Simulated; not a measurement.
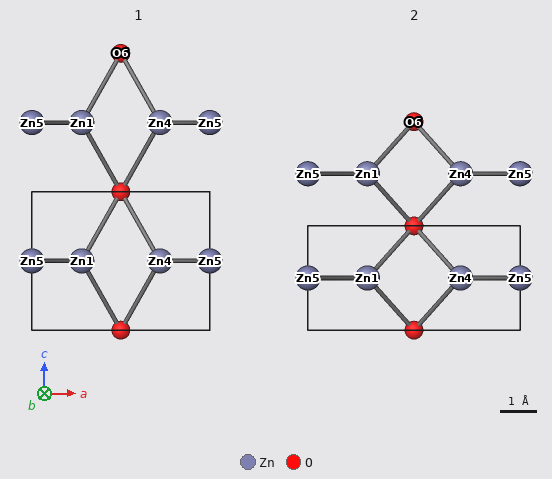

Two geometries of solid Zn5O (a generated structure, set up in P4/mmm) (coarse preliminary run), drawn at one scale. One is the start of a relaxation, the other its converged end. The picture is a ball-and-stick view of the cell of the calculation, repeated 1 × 1 × 2 with one cell outlined, seen along the b axis.

Method: DFT PBE, scalar-relativistic, plane waves, PAW. Settings: plane-wave cutoff 420 eV; k-point mesh 4 × 4 × 4; occupations gaussian; smearing width 0.1 eV; no spin polarisation; cell and atoms relaxed; force threshold 0.04 eV/Å; at most 70 steps.

> Which geometry has the lower energy?

Structure 2 is the relaxed one. The energy falls by 907 meV per atom in 10 accepted moves (12 points after the start). Largest force component: 1.8 eV/Å at the start, 0.0084 eV/Å at the end. The pressure goes from 30.74 to −0.01 GPa. The SCF was repeated twice at an unchanged geometry on a basis and grid sized afresh for the cell, which shifted the energy by 33.9 meV per atom at most. No atom moves by more than 0.005 Å relative to the cell. The volume changes by +7.1 %, with a = b 5.026 → 5.994 Å (+19.3 %), c 3.909 → 2.945 Å (−24.7 %). Some distances before and after: Zn–Zn 2.208 → 2.630 Å, Zn–Zn 1.992 → 2.379 Å, O–Zn 2.502 → 2.372 Å. The space group stays P4/mmm (No. 123). The run took 2.8 min on 1 thread of Intel(R) Xeon(R) Processor @ 2.50GHz (Skylake/Cascade Lake), on a shared host, peak memory 0.42 GiB.

Limits of the set-up: the k-point mesh may be coarse for a cell with partly filled bands; without a dispersion correction the spacing of layers or molecules that only dispersion holds together is unreliable.
